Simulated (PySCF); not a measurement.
**C$_{2}$H$_{6}$ITl (Tl(CH3)2(I)): density, localisation and related maps**

The calculation's input:

```
mol = gto.M(atom='''
Tl     0.63539     1.10114    -0.34009
C      2.74202     0.54012    -0.42995
H      3.07758     0.62410    -1.47301
H      3.33296     1.21484     0.20373
H      2.82529    -0.49730    -0.08561
C     -0.90454     2.64427    -0.42999
H     -0.99973     2.97681    -1.47305
H     -1.84439     2.19722    -0.08566
H     -0.61610     3.49355     0.20369
I     -0.76313    -1.32253     0.06115''',
    basis={'Tl': 'def2-SVP', 'C': 'def2-SVP', 'H': 'def2-SVP', 'I': 'def2-SVP'},
    ecp={'Tl': 'def2-SVP', 'I': 'def2-SVP'},
    charge=0, spin=0)
mf = dft.RKS(mol, xc='PBE0')
mf.grids.atom_grid = (75, 302)  # f atoms: at least (60, 302), unpruned
mf = mf.density_fit()  # Tl def2-universal-JKFIT, C def2-universal-JKFIT, H def2-universal-JKFIT, I def2-universal-JKFIT
mf.conv_tol = 1e-09; mf.max_cycle = 55
mf.kernel(dm0)
```

Run with:

```sh
OMP_NUM_THREADS=2 python run.py
```

Core potentials replace the inner electrons of Tl and I.

Computed with PySCF 2.14.0, RKS PBE0, Tl def2-SVP with ECP60, C def2-SVP, H def2-SVP, I def2-SVP with ECP28; non-relativistic Hamiltonian with scalar-relativistic core potentials where named; density fitting.

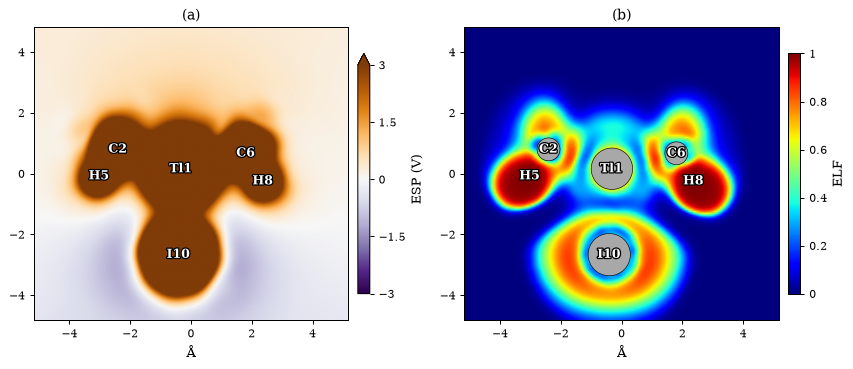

Figure 1. (a) electrostatic potential; (b) electron localisation function on the plane of atoms C2, Tl1 and I10. Grey discs cover the atomic cores in the ELF map.

> What do the fields say about this system?

- The section cuts through Tl, C, H and I sites.
- C–Tl (2.18 Å): the ELF peaks at about 0.85 in the valence shell of C, 0.7 Å from its nucleus, and drops to about 0.25 between the two atoms.
- Tl–I (2.83 Å): the ELF peaks at about 0.65 in the valence shell of I, 1.2 Å from its nucleus, and drops to about 0.20 between the two atoms.
- C–H (1.10 Å): the ELF climbs to about 1 towards the hydrogen, as it does in any bond to H; an ordinary covalent bond to hydrogen.
- The ELF also peaks beside I10, away from the bonds: lone-pair regions.
- In this plane, outside the dense part of the molecule, the potential is most negative (−1.1 V) near I10.

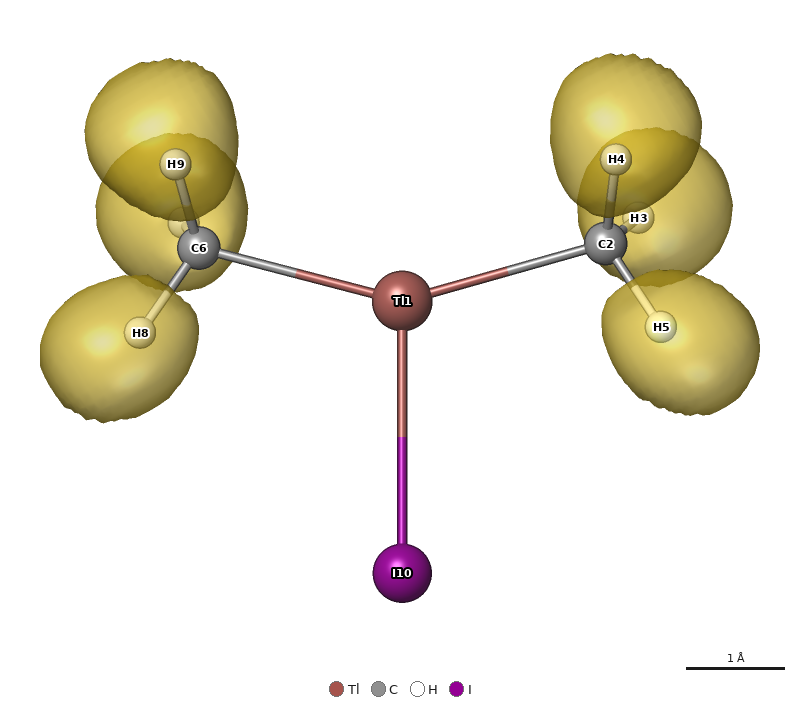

Figure 2. Isosurface of the electron localisation function at 0.9 (yellow), seen across its widest extent. Only the valence region is drawn (cores and ρ < 0.01 e/Å³ removed).

> Describe the localisation domains.

The surface consists of six regions around hydrogen nuclei.

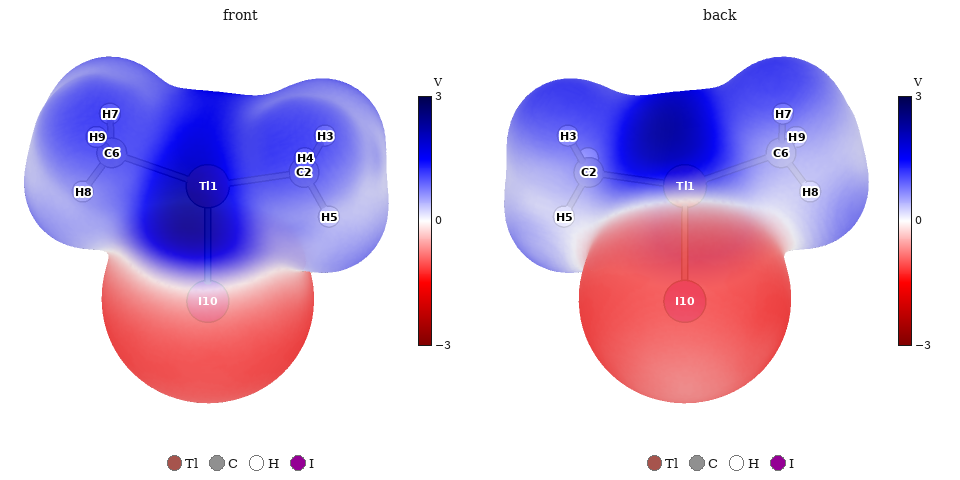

Figure 3. The molecular electrostatic potential painted on the density surface at 0.002 e/bohr³, seen from the front and from behind; red is negative and blue positive.

> Describe the electrostatic potential map.

The most negative region (about −1.1 V, or −25 kcal/mol for a unit charge) lies over I10, the most positive (about +2.3 V, or +53 kcal/mol for a unit charge) over Tl1.

> How polar is the molecule by this calculation?

Its dipole moment is 5.09 D.

The PySCF run behind this (10 atoms in its input) needed 22 s (wall time) on 2 threads of Arm Neoverse V1. The host was shared with other jobs.
